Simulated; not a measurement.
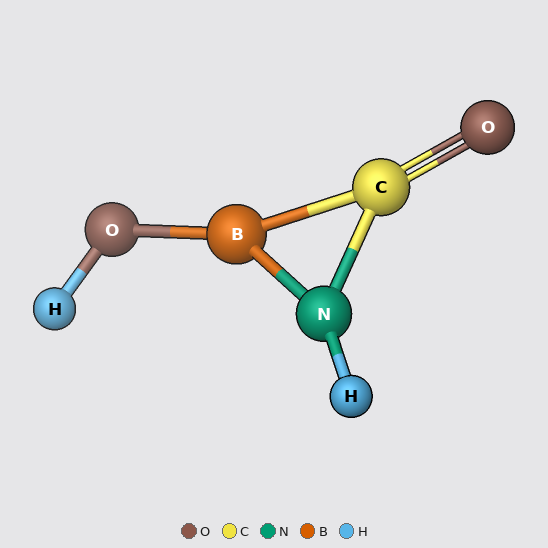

The structure as it stands in the input.

Input:

```yaml
crystal:
  periodic: [false, false, false]
  atoms:
    - {symbol: O, position_ang: [-0.130195, -2.282002, 0.732358]}
    - {symbol: C, position_ang: [-0.101575, -1.164093, 0.322228]}
    - {symbol: N, position_ang: [0.581164, 0.023274, 0.650551]}
    - {symbol: B, position_ang: [-0.304200, 0.142510, -0.433488]}
    - {symbol: O, position_ang: [-0.798398, 0.985328, -1.346520]}
    - {symbol: H, position_ang: [1.265533, 0.346011, 1.324164]}
    - {symbol: H, position_ang: [-0.451028, 1.880873, -1.294992]}
basis:
  gaussian: {orbitals: def2-SVP}
hamiltonian: {xc: {name: PBE}, dispersion: d4}
md: {timestep: 1 fs, n_steps: 20, ensemble: nvt_nose_hoover, temperature: 700, initial_velocities: maxwell_boltzmann, seed: 497}
```

It was started with:

```sh
dft run in.yaml --threads 2 --pin off --events-out ev --progress --plain --max-ram 4352MiB
```

Output (its end):

```
mean field -7316.77480578 eV, -268.8865146243 hartree, gradient 3.2e-5 eV, S^2 0.000000; 1 other end points of the search recorded, 0 dependent functions left out
the calculation of the forces begins
reference -7316.77483407 eV, -268.8865156639 hartree; 18, 18 occupied and 62, 62 virtual orbitals, 886 factors
md step    20: t =    20.00 fs  T =   333.3 K  F+E_penalty+E_count = -7316.88518387 eV  E_kin = 0.215399 eV  conserved = -7316.67245690 eV  (29 SCF iters, 3 dispersion substeps)
Total energy: -7316.88521216 eV, -268.8905719840 hartree
Atom 0 at    -0.063380    -2.295675     0.838560 Å, force    -0.686389    -0.459156    -0.520816 eV/Å
Atom 1 at    -0.143375    -1.226088     0.286554 Å, force     0.997903     0.490807     0.560867 eV/Å
Atom 2 at     0.514192    -0.002580     0.623801 Å, force     0.522183    -0.165297     0.056577 eV/Å
Atom 3 at    -0.266992     0.089410    -0.553230 Å, force    -0.835705     1.660919     0.049462 eV/Å
Atom 4 at    -0.804655     1.104890    -1.324385 Å, force     1.066120     0.007868     0.026696 eV/Å
Atom 5 at     1.211873     0.213307     1.364757 Å, force    -0.409305     0.083174    -0.408999 eV/Å
Atom 6 at    -0.328864     2.000321    -1.291629 Å, force    -0.654807    -1.618315     0.236213 eV/Å
Dipole moment:     0.388992     0.862269    -0.009042 e Å
```

The run converged.

Run time: the run behind this (7 atoms in its input) needed 19 s (wall time) on 2 threads of Arm Neoverse V2. The host was shared, so the time is rough. The program was a development build.
